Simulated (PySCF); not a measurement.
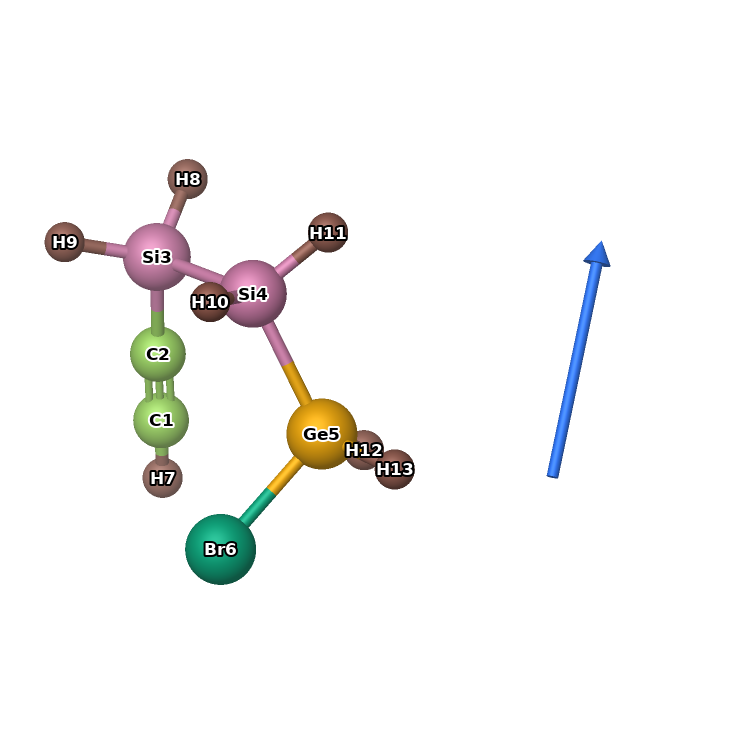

The arrow beside the molecule shows the direction of the dipole moment, from the negative to the positive end (its length means nothing). Computed geometry: GFN2-xTB optimisation. No frequency run is at hand to confirm it as a minimum. Level of theory: B3LYP/def2-SVPD, gas phase (PySCF 2.14.0).

Q: How large is the dipole moment?

A: 2.41 D; it points from the side of Br6 to the side of H8 (the outermost atoms at the two ends).

The geometry is semi-empirical. Around Br, Ge, Si such bond lengths and angles can be off by a tenth of an ångström or more and by several degrees, and values that hang on the shape move with them.

The TDDFT B3LYP/def2-SVPD run behind this (13 atoms in its input) took 75 s of wall time on one thread of Intel Xeon at 2.7 GHz, with a peak memory of 0.88 GiB. The host was shared with other jobs, which can slow a run.
